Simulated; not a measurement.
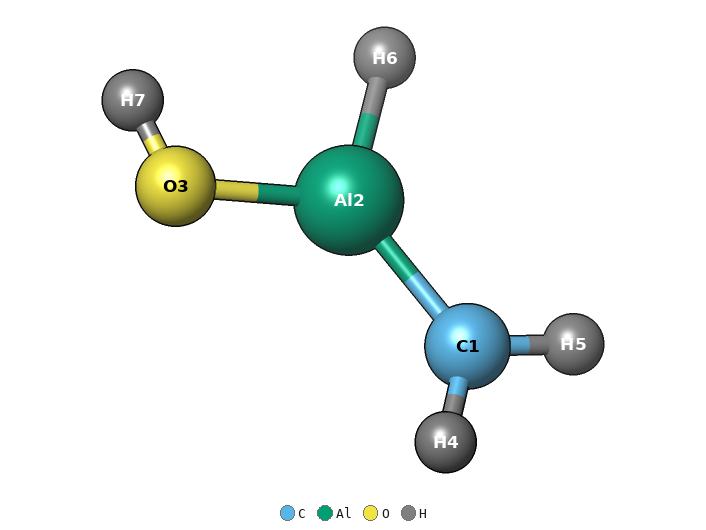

Numbered structure. State: charge −1, singlet. The geometry was computed by an optimisation with PBE0-D4/def2-TZVPD. No frequency run is at hand to confirm it as a minimum.

Q: What is the geometry at C1?

A: C1 has 3 neighbours (Al2 at 1.83, H4 at 1.09, H5 at 1.09 Å); the arrangement is trigonal planar.

Q: Describe the coordination of atom 3.

A: O3 has 2 neighbours (Al2 at 1.77, H7 at 0.96 Å); the arrangement is bent.

Q: What is the geometry at Al2?

A: Al2 has 3 neighbours (C1 at 1.83, O3 at 1.77, H6 at 1.63 Å); the arrangement is trigonal planar.

Timing: the PBE0-D4/def2-TZVPD relaxation behind this (7 atoms in its input) needed 40 s of wall time on 2 threads of Arm Neoverse V2. The host was shared with other jobs. The program was a development build.
